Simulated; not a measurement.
# The crystal structure of CdHgTe₂

CdHgTe₂, tetragonal, space group P4̄m2 (No. 115), a = 4.543 Å and c = 6.417 Å. Cell and atoms were relaxed with LDA.

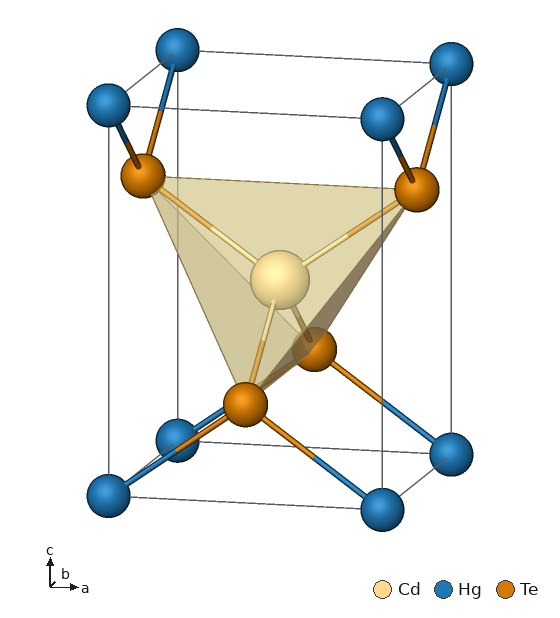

The Cd atoms sit inside the shaded polyhedra. The frame is the conventional cell.

Around each Cd lie four Te, at the corners of a regular tetrahedron, 2.78 Å away. Each Hg has four Te neighbours, 2.79 Å away, at the corners of a regular tetrahedron. The CdTe₄ tetrahedra share corners with one another. The HgTe₄ tetrahedra share corners with one another. Each Te is bound to two Cd and two Hg. Taken together, the bonds run through the whole crystal in three dimensions.

The conventional cell holds 1 formula unit in 132.5 Å³, which makes a density of 7.12 g/cm³. This arrangement was built for the calculation; it isn't taken from a measured crystal.

Cost of the run (cell relaxation, LDA, CdHgTe2, 8 atoms, k-mesh 6×6×6, cutoff 420 eV): 1.9 min of wall time on 4 threads of Arm Neoverse V1, shared host.
